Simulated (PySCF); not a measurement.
# C$_{7}$H$_{13}$FSi$_{2}$ (SMILES F[SiH2]C#C[C@H]([SiH3])C1CCC1): what the fields show

Input file:

```
{"job": {"kind": "nmr", "xc": "PBE0", "basis": "pcSseg-1"}, "charge": 0, "multiplicity": 1}
F      3.893001    -2.751865     0.548447
Si     3.868853    -1.657121    -0.637176
C      2.363294    -0.629284    -0.419892
C      1.374664     0.051689    -0.289823
C      0.191038     0.850059    -0.092806
Si     0.572856     2.223299     1.195027
C     -0.975081    -0.036853     0.336905
C     -2.368292     0.616259     0.355603
C     -2.919623    -0.560544    -0.464318
C     -1.485120    -1.056440    -0.700600
H      3.824219    -2.447100    -1.860856
H      5.087559    -0.881453    -0.445393
H     -0.061537     1.321333    -1.050867
H      0.951108     1.595816     2.459598
H     -0.630774     3.038951     1.369841
H      1.665805     3.041922     0.670275
H     -0.733657    -0.517642     1.287066
H     -2.811994     0.763616     1.338208
H     -2.398671     1.559916    -0.187028
H     -3.514879    -1.250452     0.129911
H     -3.481572    -0.292256    -1.356882
H     -1.295117    -2.101952    -0.468939
H     -1.120832    -0.852912    -1.706221
```

Launched as:

```sh
OMP_NUM_THREADS=1 python probes_run.py task.json out
```

Geometry: GFN2-xTB.

Level of theory: PBE0/pcSseg-1, SCF density, gas phase, non-relativistic in PySCF 2.14.0.

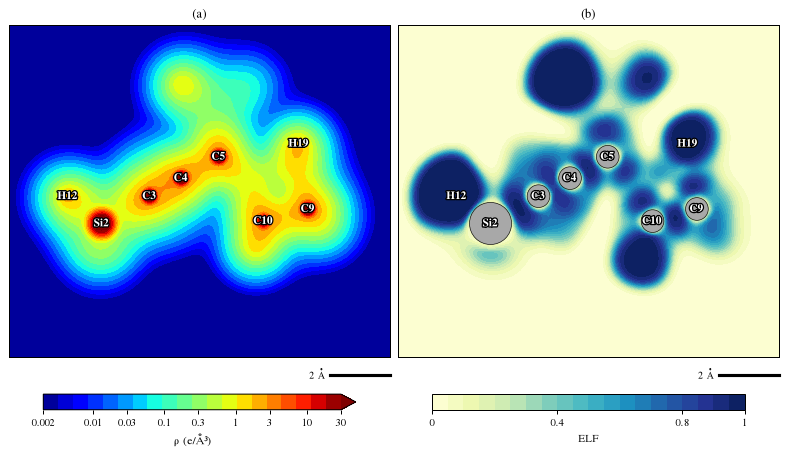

Figure 1. (a) electron density; (b) ELF on the plane of atoms C3, Si2 and H12. Grey discs cover the atomic cores in the ELF map.

Question: Read the bonding off the picture.

Answer: The section cuts through Si, C and H sites.
C–C (1.21 Å): ρ is about 2.7 e/Å³ halfway; the ELF peaks at about 0.85 between the atoms (a short, multiple covalent bond).
C–Si (1.84 Å): the density is about 0.95 e/Å³ at the midpoint; the ELF peaks at about 0.95 between the atoms (localised, covalent bonding).
Si–H (1.46 Å): ρ is about 0.85 e/Å³ halfway; the ELF climbs to about 1 towards the hydrogen, as it does in any bond to H.

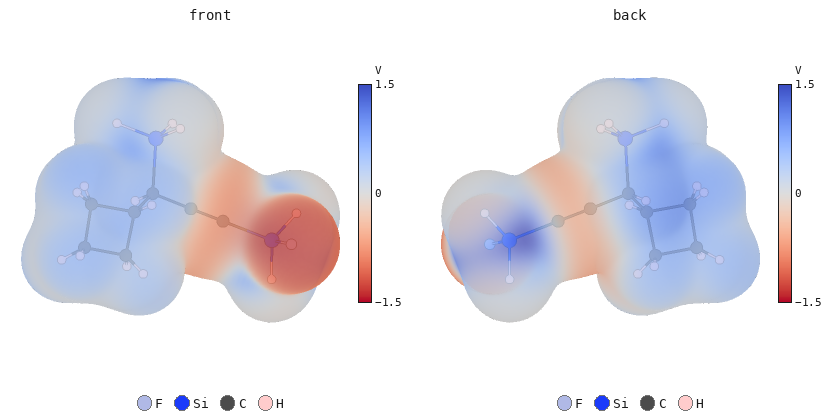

Figure 2. The molecular electrostatic potential painted on the density surface at 0.001 e/bohr³, seen from the front and from behind; red is negative and blue positive.

Question: Where is the surface potential most negative and most positive?

Answer: The most negative region (about −1.2 V) lies over F1, the most positive (about +1.0 V) over Si2.

The PBE0/pcSseg-1 NMR shielding run behind this (23 atoms in its input) took 2.3 min of wall time on one thread of Arm Neoverse N1, with a peak memory of 1.1 GiB. The host was shared with other jobs, which can slow a run.
